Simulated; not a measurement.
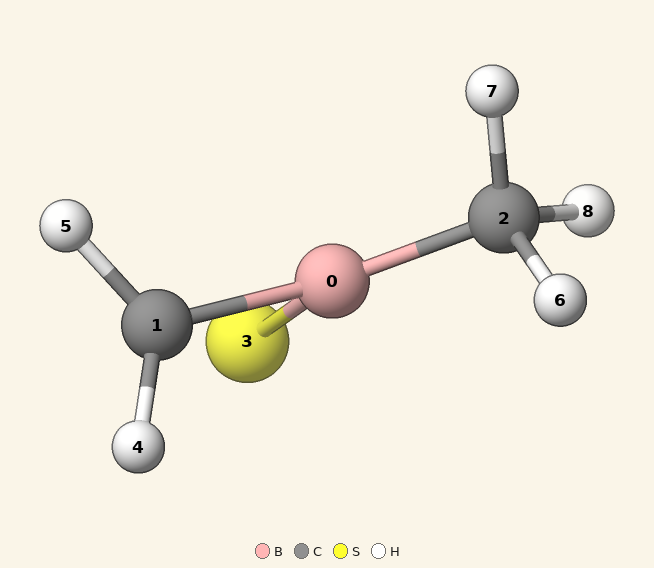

The structure as it stands in the input. Atoms are numbered from 0, in the order of the input.

Input:

```yaml
crystal:
  periodic: [false, false, false]
  atoms:
    - {symbol: B, position_ang: [0.062717, -0.129196, -0.274540]}
    - {symbol: C, position_ang: [-0.424383, 1.210088, -0.832046]}
    - {symbol: C, position_ang: [0.295645, -0.892488, 0.953119]}
    - {symbol: S, position_ang: [0.292101, -0.522966, -1.840422]}
    - {symbol: H, position_ang: [-1.464226, 1.360296, -0.972625]}
    - {symbol: H, position_ang: [0.255316, 2.021668, -0.886346]}
    - {symbol: H, position_ang: [-0.642419, -0.947252, 1.516473]}
    - {symbol: H, position_ang: [0.988062, -0.329907, 1.589228]}
    - {symbol: H, position_ang: [0.683923, -1.895112, 0.772466]}
basis:
  gaussian: {orbitals: def2-SVP}
hamiltonian: {xc: pbe, dispersion: d4}
relax: {f_tol: 0.03, max_steps: 250}
```

Command:

```sh
dft run in.yaml --threads 2 --pin off --events-out ev --progress --plain --max-ram 4352MiB
```

Output (its end):

```
mean field -13653.22551724 eV, -501.7467832697 hartree, gradient 2.6e-5 eV, S^2 0.000000; 1 other end points of the search recorded, 0 dependent functions left out
the calculation of the forces begins
reference -13653.22554885 eV, -501.7467844315 hartree; 19, 19 occupied and 66, 66 virtual orbitals, 965 factors
Total energy: -13653.38966461 eV, -501.7528155747 hartree
Atom 0 at     0.075438    -0.162901    -0.272722 Å, force    -0.003732     0.006121     0.002530 eV/Å
Atom 1 at    -0.397962     1.154786    -0.929157 Å, force     0.002320    -0.005504     0.000132 eV/Å
Atom 2 at     0.311528    -0.945465     1.047378 Å, force     0.000597     0.000526    -0.002388 eV/Å
Atom 3 at     0.200519    -0.264773    -2.034111 Å, force    -0.000523     0.001794     0.003072 eV/Å
Atom 4 at    -1.471207     1.392893    -1.047377 Å, force     0.002187    -0.003107     0.000268 eV/Å
Atom 5 at     0.247268     2.052018    -0.963256 Å, force     0.000528    -0.003420    -0.000493 eV/Å
Atom 6 at    -0.639159    -1.005372     1.620717 Å, force    -0.001816    -0.001718     0.000404 eV/Å
Atom 7 at     1.012396    -0.376862     1.696757 Å, force     0.002388    -0.000015     0.001153 eV/Å
Atom 8 at     0.707915    -1.969192     0.907078 Å, force    -0.001949     0.005325    -0.004677 eV/Å
Dipole moment:    -0.044065     0.079841     0.281479 e Å
```

Cost: a run of the calculation behind this (9 atoms in its input) needed 15 s of wall time on 2 threads of Intel Xeon Platinum 8259CL. The host was shared, and the program was a development build.
